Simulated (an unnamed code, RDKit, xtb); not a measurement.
# C3H9B2FO: ranking a sample of isomers, part 2 of 2

Which of a sample of isomers of C3H9B2FO is the most stable in the gas at 298.15 K, and what are its properties? The sample is small against all isomers, and the most stable one of this formula need not be in it.

xtb, the unnamed code and PySCF; isolated molecules.

**6. After refinement**

| label | spin | r2SCAN-D4/def2-SVP (kcal/mol) | r2SCAN-D4/def2-SVP, relaxed (kcal/mol) | time |
| --- | --- | --- | --- | --- |
| c855c | singlet | 0.0 | 0.0 | 37 s |
| c056a | singlet | 1.4 | 2.2 | 38 s |
| c053a | singlet | 26.1 | 24.1 | 17 s |

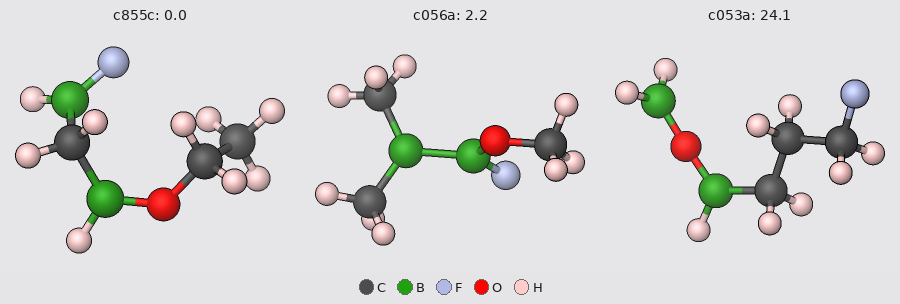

The relaxed structures, with energies at r2SCAN-D4/def2-SVP in kcal/mol.

**7. Harmonic analysis of the finalists**

The lowest few in one piece go on as finalists. In this search the thermal terms come from GFN2-xTB at its own nearest minimum. The first, c855c:

start.xyz reads:

```xyz
16
c855c
C     -0.551206     2.345199     1.338510
C      0.541792     2.189209     0.302374
C      0.887065    -0.522034    -1.160698
B      0.065546     0.744195    -1.653742
B     -0.023774    -1.308313    -0.181495
F      0.009759    -1.001755     1.120955
O     -0.029410     1.905181    -0.972649
H     -0.117880     2.649541     2.303785
H     -1.275939     3.111089     1.023679
H     -1.085014     1.394833     1.488733
H      1.110241     3.128097     0.193092
H      1.248493     1.396544     0.601908
H     -0.559460     0.715400    -2.691435
H      1.810213    -0.211405    -0.642080
H      1.120328    -1.134409    -2.045223
H     -0.818620    -2.163308    -0.505175
```

Launch:

```
xtb start.xyz --gfn 2 --ohess tight
```

Standard output (excerpt; [...] marks lines left out):

```text
* xtb version 6.7.1
[...]
          :  # basis functions                  37          :
[...]
          :  # electrons                        40          :
[...]
          :  Hamiltonian                  GFN2-xTB          :
[...]
          :  net charge                          0          :
          :  unpaired electrons                  0          :
[...]
   *** convergence criteria satisfied after 12 iterations ***
[...]
   *** GEOMETRY OPTIMIZATION CONVERGED AFTER 16 ITERATIONS ***
[...]
   *** convergence criteria satisfied after 3 iterations ***
[...]
         ::                     SUMMARY                     ::
         :::::::::::::::::::::::::::::::::::::::::::::::::::::
         :: total energy             -22.367089327422 Eh    ::
         :: gradient norm              0.000094796634 Eh/a0 ::
         :: HOMO-LUMO gap              4.461766523390 eV    ::
         ::.................................................::
         :: SCC energy               -22.584876557461 Eh    ::
         :: -> isotropic ES            0.072233843141 Eh    ::
         :: -> anisotropic ES          0.005204452205 Eh    ::
         :: -> anisotropic XC          0.001947055137 Eh    ::
         :: -> dispersion             -0.008758912710 Eh    ::
         :: repulsion energy           0.217787230039 Eh    ::
         :: add. restraining           0.000000000000 Eh    ::
         :: total charge              -0.000000000000 e     ::
         :::::::::::::::::::::::::::::::::::::::::::::::::::::
[...]
        20        2.0000           -0.3968520             -10.7989 (HOMO)
        21                         -0.2328853              -6.3371 (LUMO)
[...]
molecular dipole:
                 x           y           z       tot (Debye)
 q only:        0.230       0.308      -0.057
   full:        0.423       0.313       0.154       1.393
molecular quadrupole (traceless):
[...]
          | TOTAL ENERGY              -22.367089327423 Eh   |
          | TOTAL ENTHALPY            -22.232868007994 Eh   |
          | TOTAL FREE ENERGY         -22.276744285825 Eh   |
          | GRADIENT NORM               0.000094691690 Eh/α |
[...]
```

**8. Thermal terms of the finalists**

As xtb prints them, at 298.15 K, with its own treatment of low modes:

| label | SMILES | spin | lowest mode (cm⁻¹) | zero-point (kcal/mol) | G − E (kcal/mol) |
| --- | --- | --- | --- | --- | --- |
| c855c | CCOBCBF | singlet | 31 | 78.0 | 56.7 |
| c056a | COB(F)B(C)C | singlet | 33 | 77.7 | 55.1 |
| c053a | BOBCCCF | singlet | 49 | 77.2 | 55.6 |

**9. The final energy**

Single points at CCSD(T)/def2-SVP + MP2/def2-TZVPP - MP2/def2-SVP on the refined geometries decide the order.

c855c, CCSD(T)/def2-SVP:

input.yaml reads:

```yaml
crystal:
  periodic: [false, false, false]
  atoms:
    - {symbol: C, position_ang: [-0.551206, 2.345199, 1.338510]}
    - {symbol: C, position_ang: [0.541792, 2.189209, 0.302374]}
    - {symbol: C, position_ang: [0.887065, -0.522034, -1.160698]}
    - {symbol: B, position_ang: [0.065546, 0.744195, -1.653742]}
    - {symbol: B, position_ang: [-0.023774, -1.308313, -0.181495]}
    - {symbol: F, position_ang: [0.009759, -1.001755, 1.120955]}
    - {symbol: O, position_ang: [-0.029410, 1.905181, -0.972649]}
    - {symbol: H, position_ang: [-0.117880, 2.649541, 2.303785]}
    - {symbol: H, position_ang: [-1.275939, 3.111089, 1.023679]}
    - {symbol: H, position_ang: [-1.085014, 1.394833, 1.488733]}
    - {symbol: H, position_ang: [1.110241, 3.128097, 0.193092]}
    - {symbol: H, position_ang: [1.248493, 1.396544, 0.601908]}
    - {symbol: H, position_ang: [-0.559460, 0.715400, -2.691435]}
    - {symbol: H, position_ang: [1.810213, -0.211405, -0.642080]}
    - {symbol: H, position_ang: [1.120328, -1.134409, -2.045223]}
    - {symbol: H, position_ang: [-0.818620, -2.163308, -0.505175]}
basis:
  gaussian: {orbitals: def2-SVP}
correlation: {method: ccsd_t, frozen_orbitals: {H: 0, F: 1, C: 1, O: 1, B: 1}}
```

Launch:

```
dft run input.yaml --threads 4 --pin off --max-ram 7830MiB --events-out events.jsonl --progress --plain --runs-dir runs
```

Standard output (excerpt; [...] marks lines left out):

```text
Warning: RAYON_NUM_THREADS=4 ignored (pool sized by the plan → 4); use --threads N
Functional definition: HF
  name "HF"
[...]
1450 factors; integrals over basis functions are off by at most 1.5e-3 eV
[...]
mean field -9316.15546503 eV, -342.3623986230 hartree, gradient 9.4e-7 eV, S^2 0.000000; 0 other end points of the search recorded, 0 dependent functions left out
7 core orbitals not correlated: weight in the atoms' cores, before any rotation towards them, 1.000 or more for the frozen orbitals, at most 0.000 for the correlated occupied ones
reference -9316.15546503 eV, -342.3623986230 hartree; 20, 20 occupied and 116, 116 virtual orbitals, 1450 factors
second order -26.15869500 eV of doubles, -0.00000000 eV of singles
cycle   1  -27.13635893 eV  change   -9.8e-1 eV  update   1.2e-1
[...]
cycle   9  -27.98147620 eV  change   -3.0e-5 eV  update   4.3e-5
perturbative correction -0.75431189 eV, -0.0277204506 hartree
Total energy: -9344.89125312 eV, -343.4184193574 hartree
```

Wall time 30 s (4 threads of Arm Neoverse V1, shared host); peak memory 1.3 GiB.

**10. c855c at MP2/def2-TZVPP**

input.yaml: that of step 9 with these lines changed.

```diff
@@ -20,3 +20,3 @@
 basis:
-  gaussian: {orbitals: def2-SVP}
-correlation: {method: ccsd_t, frozen_orbitals: {H: 0, F: 1, C: 1, O: 1, B: 1}}
+  gaussian: {orbitals: def2-TZVPP}
+correlation: {method: mp2, frozen_orbitals: {H: 0, F: 1, C: 1, O: 1, B: 1}}
```

Launch:

```
dft run input.yaml --threads 4 --pin off --max-ram 7830MiB --events-out events.jsonl --progress --plain --runs-dir runs
```

Standard output:

```text
Warning: RAYON_NUM_THREADS=4 ignored (pool sized by the plan → 4); use --threads N
[... 2 set-up lines as earlier in the session ...]
  exchange = exact_x
  correlation = 0
2054 factors; integrals over basis functions are off by at most 1.2e-3 eV
mean field evaluation 1: about -9321.4147 eV, gradient 4.7e1 eV
mean field evaluation 2: about -9321.6838 eV, gradient 4.7e1 eV
mean field evaluation 4: about -9326.8815 eV, gradient 5.6e0 eV
mean field evaluation 8: about -9326.9733 eV, gradient 3.3e-1 eV
mean field evaluation 16: about -9326.9738 eV, gradient 7.9e-7 eV
mean field -9326.97381626 eV, -342.7599656978 hartree, gradient 7.9e-7 eV, S^2 0.000000; 0 other end points of the search recorded, 0 dependent functions left out
7 core orbitals not correlated: weight in the atoms' cores, before any rotation towards them, 1.000 or more for the frozen orbitals, at most 0.000 for the correlated occupied ones
reference -9326.97381626 eV, -342.7599656978 hartree; 20, 20 occupied and 316, 316 virtual orbitals, 2054 factors
second order -32.76186487 eV of doubles, -0.00000000 eV of singles
Total energy: -9359.73568114 eV, -343.9639420251 hartree
```

Run time: 8.4 s. Hardware: 4 threads of Arm Neoverse V1, shared host; peak memory 1.2 GiB.

**11. c056a at CCSD(T)/def2-SVP**

input.yaml reads:

```yaml
basis:
  gaussian:
    orbitals: def2-SVP
crystal:
  periodic: [false, false, false]
  atoms:
    - {symbol: C, position_ang: [1.339948, 0.760640, 3.577284]}
    - {symbol: C, position_ang: [1.789971, 0.758050, -1.434102]}
    - {symbol: C, position_ang: [-0.847020, 0.787617, -0.782496]}
    - {symbol: B, position_ang: [1.055262, 1.414036, 1.237401]}
    - {symbol: B, position_ang: [0.656225, 0.978000, -0.368355]}
    - {symbol: F, position_ang: [1.439214, 2.670898, 1.557151]}
    - {symbol: O, position_ang: [0.996897, 0.489165, 2.225652]}
    - {symbol: H, position_ang: [0.462442, 0.569305, 4.214220]}
    - {symbol: H, position_ang: [1.669819, 1.801043, 3.717753]}
    - {symbol: H, position_ang: [2.147593, 0.078375, 3.884446]}
    - {symbol: H, position_ang: [1.488068, 0.178067, -2.321684]}
    - {symbol: H, position_ang: [2.748413, 0.378771, -1.046107]}
    - {symbol: H, position_ang: [2.006967, 1.786980, -1.793822]}
    - {symbol: H, position_ang: [-1.075735, -0.241956, -0.431833]}
    - {symbol: H, position_ang: [-1.573284, 1.434281, -0.265239]}
    - {symbol: H, position_ang: [-1.039577, 0.797979, -1.867853]}
correlation:
  method: ccsd_t
  frozen_orbitals: {H: 0, F: 1, C: 1, O: 1, B: 1}
```

Launch:

```
dft run input.yaml --threads 4 --pin off --max-ram 7830MiB --events-out events.jsonl --progress --plain --runs-dir runs
```

Standard output (excerpt; [...] marks lines left out):

```text
Warning: RAYON_NUM_THREADS=4 ignored (pool sized by the plan → 4); use --threads N
[... 2 set-up lines as earlier in the session ...]
[...]
1450 factors; integrals over basis functions are off by at most 1.5e-3 eV
[...]
mean field -9316.12585754 eV, -342.3613105677 hartree, gradient 1.6e-6 eV, S^2 0.000000; 0 other end points of the search recorded, 0 dependent functions left out
7 core orbitals not correlated: weight in the atoms' cores, before any rotation towards them, 1.000 or more for the frozen orbitals, at most 0.000 for the correlated occupied ones
reference -9316.12585754 eV, -342.3613105677 hartree; 20, 20 occupied and 116, 116 virtual orbitals, 1450 factors
second order -25.99101075 eV of doubles, -0.00000000 eV of singles
cycle   1  -27.06032726 eV  change    -1.1e0 eV  update   1.2e-1
[...]
cycle   9  -27.86999008 eV  change   -2.3e-5 eV  update   3.9e-5
perturbative correction -0.72681210 eV, -0.0267098519 hartree
Total energy: -9344.72265971 eV, -343.4122236639 hartree
```

Wall time 30 s (4 threads of Arm Neoverse V1, shared host); peak memory 1.3 GiB.

**12. The ranking**

Energies in kcal/mol from c855c; G adds the thermal terms to the CCSD(T)/def2-SVP + MP2/def2-TZVPP - MP2/def2-SVP energy. The columns left of the relaxed level are at the tight-binding geometries.

| label | SMILES | spin | GFN2-xTB | HF/STO-3G | r2SCAN-D4/def2-SVP | r2SCAN-D4/def2-SVP, relaxed | HF/def2-SVP | MP2/def2-SVP | CCSD(T)/def2-SVP + MP2/def2-TZVPP - MP2/def2-SVP | G | share at equilibrium | T1 |
| --- | --- | --- | --- | --- | --- | --- | --- | --- | --- | --- | --- | --- |
| c855c | CCOBCBF | singlet | 0.0 | 0.0 | 0.0 | 0.0 | 0.0 | 0.0 | 0.0 | 0.0 | 56.3 % | 0.014 |
| c056a | COB(F)B(C)C | singlet | 19.5 | 6.3 | 1.4 | 2.2 | 0.7 | 4.5 | 1.8 | 0.1 | 43.7 % | 0.012 |
| c053a | BOBCCCF | singlet | -4.0 | 15.7 | 26.1 | 24.1 | 19.8 | 25.3 | 24.2 | 23.1 | < 0.1 % | 0.013 |

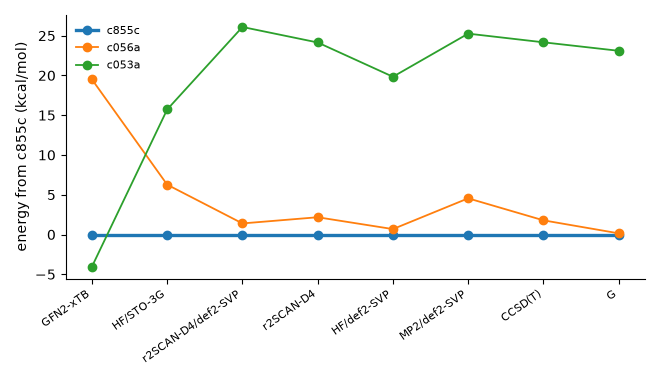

The finalists at each level, measured from c855c.

Lowest found: c855c, `CCOBCBF`, a singlet. Bond lengths: C1–C2 1.514 Å, C3–B4 1.588 Å, C3–B5 1.551 Å, B5–F6 1.338 Å, C2–O7 1.426 Å, B4–O7 1.349 Å, C1–H8 1.101 Å, C1–H9 1.100 Å, C1–H10 1.100 Å, C2–H11 1.103 Å, C2–H12 1.103 Å, B4–H13 1.212 Å, C3–H14 1.103 Å, C3–H15 1.101 Å, B5–H16 1.211 Å. Some angles: C1–C2–O7 110.1°, C3–B4–O7 124.5°, B4–C3–B5 107.2°, C3–B5–F6 118.9°, C2–O7–B4 126.5°, C1–C2–H11 110.6°, C1–C2–H12 110.5°, O7–C2–H11 106.7°, O7–C2–H12 110.9°, C2–C1–H8 110.1°.

```xyz
16

C    -0.5512    2.3452    1.3385
C     0.5418    2.1892    0.3024
C     0.8871   -0.5220   -1.1607
B     0.0655    0.7442   -1.6537
B    -0.0238   -1.3083   -0.1815
F     0.0098   -1.0018    1.1210
O    -0.0294    1.9052   -0.9726
H    -0.1179    2.6495    2.3038
H    -1.2759    3.1111    1.0237
H    -1.0850    1.3948    1.4887
H     1.1102    3.1281    0.1931
H     1.2485    1.3965    0.6019
H    -0.5595    0.7154   -2.6914
H     1.8102   -0.2114   -0.6421
H     1.1203   -1.1344   -2.0452
H    -0.8186   -2.1633   -0.5052
```

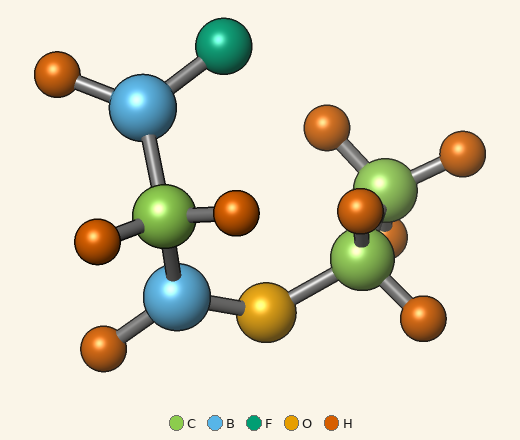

The lowest structure found, seen from a chosen angle (carbon green, boron blue, fluorine teal, oxygen amber, hydrogen orange).

**13. Results**

This closing draws on all 2 parts.

```
                                 quantity                                                                    value
                   lowest structure found                                                         CCOBCBF, singlet
                            next finalist                           COB(F)B(C)C, singlet, 0.1 kcal/mol higher in G
share at equilibrium, among the finalists                                                                   56.3 %
                                   funnel  13 starts, 11 minima at GFN2-xTB, 7 screening runs, 3 relaxed, 3 ranked
```

The search ends on `CCOBCBF`. Its margin of 0.1 kcal/mol is inside the likely error of CCSD(T)/def2-SVP + MP2/def2-TZVPP - MP2/def2-SVP with harmonic terms (about 1.5 kcal/mol), so the order of the first two is not settled. HF/STO-3G, r2SCAN-D4/def2-SVP, r2SCAN-D4/def2-SVP, relaxed, HF/def2-SVP and MP2/def2-SVP already put its bonding pattern lowest among the structures in one piece; GFN2-xTB favours the singlet BOBCCCF. 3 minima inside the window were never screened. Lowest found is not proven lowest: the search is finite, and each finalist counts with one conformer. Only 4 drawn patterns were tried, so whole families of isomers are missing, and the result ranks this sample alone.
